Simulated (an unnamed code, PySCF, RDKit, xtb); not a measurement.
# Solving CH5AlFSi, step by step, part 3 of 3

Task: start from the formula CH5AlFSi (odd number of electrons), draw up candidate structures, narrow them down in stages, and characterise the one that lies lowest at 298.15 K.

xtb, the unnamed code and PySCF; isolated molecules. The steps go on from the part before.

### 14 The ranking

Energies in kcal/mol from c480b; G adds the thermal terms to the CCSD(T)/def2-SVP + MP2/def2-TZVPP - MP2/def2-SVP energy. The columns left of the relaxed level are at the tight-binding geometries.

```
label                SMILES     spin  GFN2-xTB  HF/STO-3G  r2SCAN-D4/def2-SVP  PBE0-D3(BJ)/pcseg-1  HF/def2-SVP  MP2/def2-SVP  CCSD(T)/def2-SVP + MP2/def2-TZVPP - MP2/def2-SVP    G  share at equilibrium     T1
c480b    [F][Al][CH2][SiH3]  doublet       0.0        0.0                 0.0                  0.0          0.0           0.0                                               0.0  0.0                52.6 %  0.015
c134b  [CH3][Al]([F])[SiH2]  doublet      -5.9      -12.4                -1.6                 -2.8         -0.7           0.4                                               0.2  0.5                24.3 %  0.013
c480a    [F][Al][CH2][SiH3]  doublet       0.5       -2.2                -0.9                 -0.1          0.0           0.1                                               0.2  0.5                22.9 %  0.015
c819a        C[SiH2][Al][F]  doublet      -0.7        3.5                 3.1                 -3.2          1.6           2.8                                               1.0  3.4                 0.2 %  0.016
```

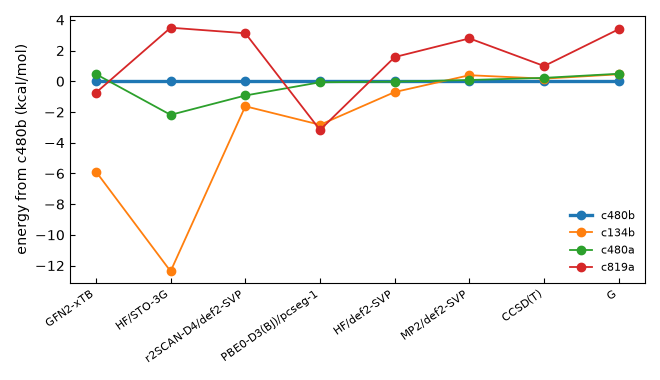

The finalists at each level, measured from c480b.

Lowest found: c480b, `[F][Al][CH2][SiH3]`, a doublet of point group C1. Bond lengths: C1–Al2 1.971 Å, Al2–F3 1.684 Å, C1–Si4 1.879 Å, C1–H5 1.100 Å, C1–H6 1.102 Å, Si4–H7 1.495 Å, Si4–H8 1.494 Å, Si4–H9 1.493 Å. Some angles: C1–Al2–F3 116.3°, Al2–C1–Si4 114.3°, Al2–C1–H5 109.0°, Al2–C1–H6 106.8°, Si4–C1–H5 109.0°, Si4–C1–H6 109.4°, C1–Si4–H7 109.9°, C1–Si4–H8 111.8°, C1–Si4–H9 110.3°, H5–C1–H6 108.2°.

```xyz
9

C    -1.6375   -0.0582    0.9168
Al   -1.4294   -1.6941   -0.1635
F    -2.8029   -2.2309   -0.9760
Si   -1.4026    1.5393   -0.0436
H    -0.9183   -0.0850    1.7485
H    -2.6542   -0.0845    1.3408
H    -0.0242    1.5878   -0.6205
H    -1.5878    2.7409    0.8240
H    -2.3778    1.6128   -1.1721
```

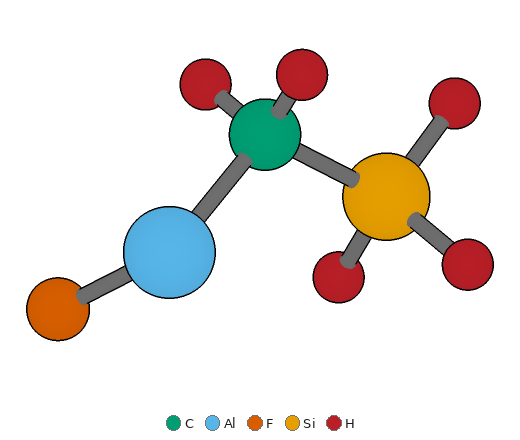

The lowest structure found, seen from a chosen angle (carbon teal, aluminium blue, fluorine orange, silicon amber, hydrogen red).

### 15 Density, orbitals and dipole (PBE0/def2-TZVPD)

The input, input.yaml:

```yaml
crystal:
  periodic: [false, false, false]
  atoms:
    - symbol: C
      position_ang: [-1.637491, -0.058195, 0.916833]
    - symbol: Al
      position_ang: [-1.429357, -1.694071, -0.163472]
    - symbol: F
      position_ang: [-2.802864, -2.230912, -0.975998]
    - symbol: Si
      position_ang: [-1.402598, 1.539334, -0.043568]
    - symbol: H
      position_ang: [-0.918271, -0.085037, 1.748529]
    - symbol: H
      position_ang: [-2.654227, -0.084493, 1.340784]
    - symbol: H
      position_ang: [-0.024229, 1.587760, -0.620545]
    - symbol: H
      position_ang: [-1.587794, 2.740895, 0.824025]
    - symbol: H
      position_ang: [-2.377770, 1.612763, -1.172109]
basis:
  gaussian: {orbitals: def2-TZVPD}
hamiltonian: {xc: {name: PBE0}}
output: {forces: true, orbitals: {seedname: orbitals}}
magnetization: {spin_polarized: true, initial_magnetization: 1}
```

Run with:

```bash
$ dft run input.yaml --threads 2 --pin off --max-ram 4350MiB --events-out events.jsonl --progress --plain --runs-dir runs
```

The log of the run, shortened:

```text
Warning: RAYON_NUM_THREADS=2 ignored (pool sized by the plan → 2); use --threads N
Functional definition: PBE0
  name "PBE0"
[...]
1216 factors; their error is unknown
[...]
mean field -18302.73342639 eV, -672.6130473816 hartree, gradient 5.0e-5 eV, S^2 0.752494; 0 other end points of the search recorded, 0 dependent functions left out
[...]
reference -18302.73347026 eV, -672.6130489936 hartree; 24, 23 occupied and 184, 185 virtual orbitals, 1216 factors
[...]
Atom 4 at    -0.918271    -0.085037     1.748529 Å, force    -0.092429     0.003745    -0.133458 eV/Å
Atom 5 at    -2.654227    -0.084493     1.340784 Å, force     0.142959    -0.016190    -0.081928 eV/Å
Atom 6 at    -0.024229     1.587760    -0.620545 Å, force    -0.094359     0.003491     0.039788 eV/Å
Atom 7 at    -1.587794     2.740895     0.824025 Å, force     0.013684    -0.076975    -0.062638 eV/Å
Atom 8 at    -2.377770     1.612763    -1.172109 Å, force     0.066890     0.003021     0.078300 eV/Å
Dipole moment:     0.259363     0.077509     0.333369 e Å
```

Run time: 9 s. Hardware: 2 threads of Arm Neoverse V2, shared host; peak memory 0.64 GiB.

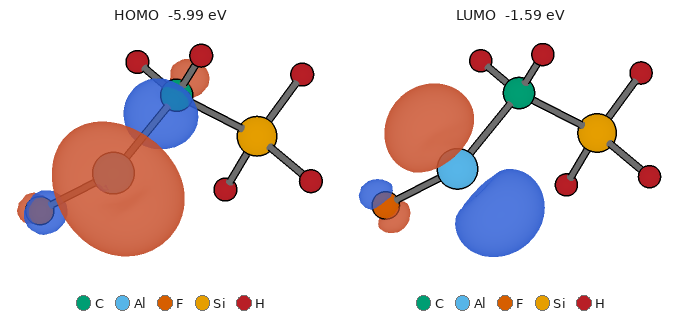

Frontier orbitals of this run (spin up), surfaces at ±0.2 Å^-3/2.

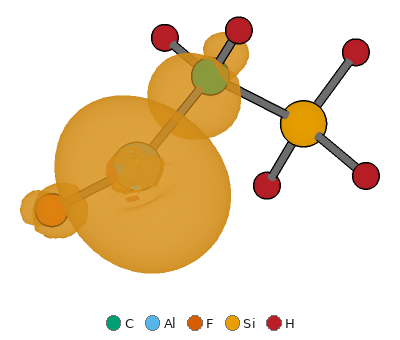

Spin density, surfaces at ±0.03 e/Å³.

### 16 Frequencies after a tight-binding relaxation (GFN2-xTB)

The input, start.xyz:

```xyz
9
c480b
C     -1.637491    -0.058195     0.916833
Al    -1.429357    -1.694071    -0.163472
F     -2.802864    -2.230912    -0.975998
Si    -1.402598     1.539334    -0.043568
H     -0.918271    -0.085037     1.748529
H     -2.654227    -0.084493     1.340784
H     -0.024229     1.587760    -0.620545
H     -1.587794     2.740895     0.824025
H     -2.377770     1.612763    -1.172109
```

Run with:

```bash
$ xtb start.xyz --gfn 2 --ohess tight --uhf 1
```

The log of the run, shortened:

```text
[...]
         ::                     SUMMARY                     ::
         :::::::::::::::::::::::::::::::::::::::::::::::::::::
         :: total energy             -12.234753625668 Eh    ::
         :: gradient norm              0.000077304634 Eh/a0 ::
         :: HOMO-LUMO gap              2.825220188930 eV    ::
         ::.................................................::
         :: SCC energy               -12.324561897316 Eh    ::
         :: -> isotropic ES            0.034896577942 Eh    ::
         :: -> anisotropic ES          0.004645840317 Eh    ::
         :: -> anisotropic XC          0.002139512830 Eh    ::
         :: -> dispersion             -0.005159485841 Eh    ::
         :: repulsion energy           0.089808271648 Eh    ::
         :: add. restraining           0.000000000000 Eh    ::
         :: total charge              -0.000000000000 e     ::
         :::::::::::::::::::::::::::::::::::::::::::::::::::::
[...]
          | TOTAL ENERGY              -12.234753625670 Eh   |
          | TOTAL ENTHALPY            -12.176472134493 Eh   |
          | TOTAL FREE ENERGY         -12.217047062472 Eh   |
          | GRADIENT NORM               0.000077314649 Eh/α |
[...]
```

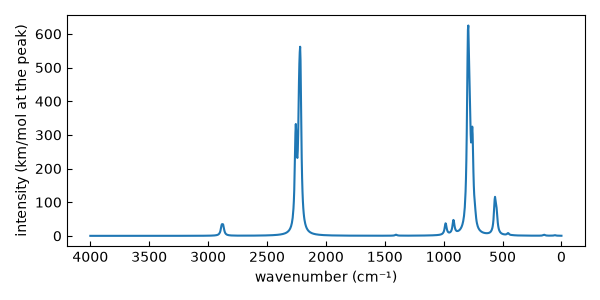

Harmonic infrared spectrum, unscaled, lines broadened by 10 cm⁻¹.

### 17 The cation at the same geometry (PBE0/def2-TZVPD)

input.yaml, as its differences from that of step 15:

```diff
@@ -22,5 +22,6 @@
 basis:
-  gaussian: {orbitals: def2-TZVPD}
-hamiltonian: {xc: {name: PBE0}}
-output: {forces: true, orbitals: {seedname: orbitals}}
-magnetization: {spin_polarized: true, initial_magnetization: 1}
+  gaussian:
+    orbitals: def2-TZVPD
+total_charge: 1
+hamiltonian:
+  xc: pbe0
```

Run with:

```bash
$ dft run input.yaml --threads 2 --pin off --max-ram 4350MiB --events-out events.jsonl --progress --plain --runs-dir runs
```

The log of the run, shortened:

```text
Warning: RAYON_NUM_THREADS=2 ignored (pool sized by the plan → 2); use --threads N
[... 2 set-up lines as earlier in the session ...]
[...]
1216 factors; their error is unknown
[...]
mean field -18294.66939999 eV, -672.3166998774 hartree, gradient 6.5e-5 eV, S^2 0.000000; 0 other end points of the search recorded, 0 dependent functions left out
reference -18294.66944060 eV, -672.3167013697 hartree; 23, 23 occupied and 185, 185 virtual orbitals, 1216 factors
Total energy: -18294.66944060 eV, -672.3167013697 hartree
```

Run time: 4.2 s. Hardware: 2 threads of Arm Neoverse V2, shared host.

Difference from the parent: 8.06 eV. Only this spin of the product was run; a higher spin can lie lower.

### 18 The anion at the same geometry (PBE0/def2-TZVPD)

The input, input.yaml:

```yaml
basis:
  gaussian:
    orbitals: def2-TZVPD
crystal:
  periodic: [false, false, false]
  atoms:
    - {symbol: C, position_ang: [-1.637491, -0.058195, 0.916833]}
    - {symbol: Al, position_ang: [-1.429357, -1.694071, -0.163472]}
    - {symbol: F, position_ang: [-2.802864, -2.230912, -0.975998]}
    - {symbol: Si, position_ang: [-1.402598, 1.539334, -0.043568]}
    - {symbol: H, position_ang: [-0.918271, -0.085037, 1.748529]}
    - {symbol: H, position_ang: [-2.654227, -0.084493, 1.340784]}
    - {symbol: H, position_ang: [-0.024229, 1.587760, -0.620545]}
    - {symbol: H, position_ang: [-1.587794, 2.740895, 0.824025]}
    - {symbol: H, position_ang: [-2.377770, 1.612763, -1.172109]}
total_charge: -1
hamiltonian:
  xc: pbe0
scf:
  lower_state_search: off
```

Run with:

```bash
$ dft run input.yaml --threads 2 --pin off --max-ram 4350MiB --events-out events.jsonl --progress --plain --runs-dir runs
```

The log of the run, shortened:

```text
Warning: RAYON_NUM_THREADS=2 ignored (pool sized by the plan → 2); use --threads N
[... 2 set-up lines as earlier in the session ...]
[...]
1216 factors; their error is unknown
[...]
mean field -18303.86961655 eV, -672.6548015998 hartree, gradient 2.2e-6 eV, S^2 0.000000; 0 other end points of the search recorded, 0 dependent functions left out
reference -18303.86966041 eV, -672.6548032117 hartree; 24, 24 occupied and 184, 184 virtual orbitals, 1216 factors
Total energy: -18303.86966041 eV, -672.6548032117 hartree
Checks for a lower state left out: stability, starts, cluster_reference, orbital_swaps, neighbouring_geometries, increment
```

It took 2.5 s on 2 threads of Arm Neoverse V2, shared host.

Parent less the species with the added electron: 1.14 eV.

### 19 The quartet at the same geometry (PBE0/def2-TZVPD)

The input, input.yaml:

```yaml
crystal:
  periodic: [false, false, false]
  atoms:
    - symbol: C
      position_ang: [-1.637491, -0.058195, 0.916833]
    - symbol: Al
      position_ang: [-1.429357, -1.694071, -0.163472]
    - symbol: F
      position_ang: [-2.802864, -2.230912, -0.975998]
    - symbol: Si
      position_ang: [-1.402598, 1.539334, -0.043568]
    - symbol: H
      position_ang: [-0.918271, -0.085037, 1.748529]
    - symbol: H
      position_ang: [-2.654227, -0.084493, 1.340784]
    - symbol: H
      position_ang: [-0.024229, 1.587760, -0.620545]
    - symbol: H
      position_ang: [-1.587794, 2.740895, 0.824025]
    - symbol: H
      position_ang: [-2.377770, 1.612763, -1.172109]
basis:
  gaussian: {orbitals: def2-TZVPD}
magnetization: {spin_polarized: true, initial_magnetization: 3}
hamiltonian: {xc: pbe0}
```

Run with:

```bash
$ dft run input.yaml --threads 2 --pin off --max-ram 4350MiB --events-out events.jsonl --progress --plain --runs-dir runs
```

The log of the run, shortened:

```text
Warning: RAYON_NUM_THREADS=2 ignored (pool sized by the plan → 2); use --threads N
[... 2 set-up lines as earlier in the session ...]
[...]
1216 factors; their error is unknown
[...]
mean field -18297.19879636 eV, -672.4096534796 hartree, gradient 1.6e-5 eV, S^2 3.756800; 2 other end points of the search recorded, 0 dependent functions left out
reference -18297.19885068 eV, -672.4096554756 hartree; 25, 22 occupied and 183, 186 virtual orbitals, 1216 factors
Total energy: -18297.19885068 eV, -672.4096554756 hartree
```

Wall time 11 s (2 threads of Arm Neoverse V2, shared host); peak memory 0.64 GiB.

It lies 5.53 eV above the doublet.

### 20 Stability of the SCF solution (PBE0/def2-SVP)

start.xyz, as its differences from that of step 16:

```diff
@@ -1,3 +1,3 @@
 9
-c480b
+
 C     -1.637491    -0.058195     0.916833
```

The input, calc.py:

```python
# [F][Al][CH2][SiH3]
from pyscf import gto, dft

mol = gto.Mole()
mol.atom = 'start.xyz'
mol.spin = 1
mol.verbose = 3
mol.basis = 'def2-svp'
mol.max_memory = 3100
mol.build()

mf = dft.UKS(mol, xc='pbe0')
mf = mf.density_fit(auxbasis='def2-universal-jkfit')
mf.max_cycle = 100
mf.grids.level = 3
mf.kernel()
if not mf.converged:
    mf = mf.newton().run(mf.mo_coeff, mf.mo_occ)

etot = mf.e_tot
print('Final energy', etot)
mo_i, mo_e, stable_i, stable_e = mf.stability(internal=True, external=True, return_status=True)
print('stable: internal', stable_i, 'external', stable_e)
```

Run with:

```bash
$ OMP_NUM_THREADS=2 python calc.py
```

The log of the run:

```text
WARN: HOMO -0.169889359869352 >= LUMO -0.169889359869351

converged SCF energy = -672.252825156437  <S^2> = 0.75218452  2S+1 = 2.0021833
Final energy -672.2528251564371
<class 'pyscf.df.df_jk.DFUKS'> wavefunction is stable in the internal stability analysis
<class 'pyscf.df.df_jk.DFUKS'> wavefunction is stable in the real -> complex stability analysis
<class 'pyscf.df.df_jk.DFUKS'> wavefunction has an UHF/UKS -> GHF/GKS instability
stable: internal True external False
```

The stability test raises a flag; for an open shell a flag towards a general spinor solution can be the free rotation of the spin.

### 21 What came out

This closing draws on all 3 parts.

| quantity | value |
| --- | --- |
| lowest structure found | [F][Al][CH2][SiH3], doublet, C1 |
| next finalist | [CH3][Al]([F])[SiH2], doublet, 0.5 kcal/mol higher in G |
| share at equilibrium, among the finalists | 52.6 % |
| funnel | 93 starts, 54 minima at GFN2-xTB, 17 screening runs, 4 rescued, 6 relaxed, 4 ranked |
| harmonic wavenumbers, lowest and highest (PBE0-D3(BJ)/pcseg-1) | 13 and 3138 cm⁻¹ |
| rotational constants, same geometry | 0.3522, 0.06301, 0.0587 cm⁻¹ |
| dipole moment (PBE0/def2-TZVPD) | 2.06 D |
| HOMO energy (highest over α and β) (PBE0/def2-TZVPD) | -5.99 eV |
| LUMO energy (lowest over α and β) (PBE0/def2-TZVPD) | -2.63 eV |
| vertical ionisation energy (to the singlet cation) | 8.06 eV |
| vertical electron affinity | 1.14 eV |
| vertical quartet less doublet | +5.53 eV |

In words: The search ends on `[F][Al][CH2][SiH3]`. Its margin of 0.5 kcal/mol is inside the likely error of CCSD(T)/def2-SVP + MP2/def2-TZVPP - MP2/def2-SVP with harmonic terms (about 1.5 kcal/mol), so the order of the first two is not settled. MP2/def2-SVP already puts its bonding pattern lowest among the structures in one piece; GFN2-xTB favours the doublet C[SiH][AlH][F] (c081b, not a finalist); HF/STO-3G, r2SCAN-D4/def2-SVP and HF/def2-SVP favour the doublet [CH3][Al]([F])[SiH2]; PBE0-D3(BJ)/pcseg-1 favours the doublet C[SiH2][Al][F]. 15 minima inside the window were never screened. The stability test raises a flag; for an open shell a flag towards a general spinor solution can be the free rotation of the spin. Lowest found is not proven lowest: the search is finite, and each finalist counts with one conformer. Patterns outside the rules of the enumeration were met only by chance.
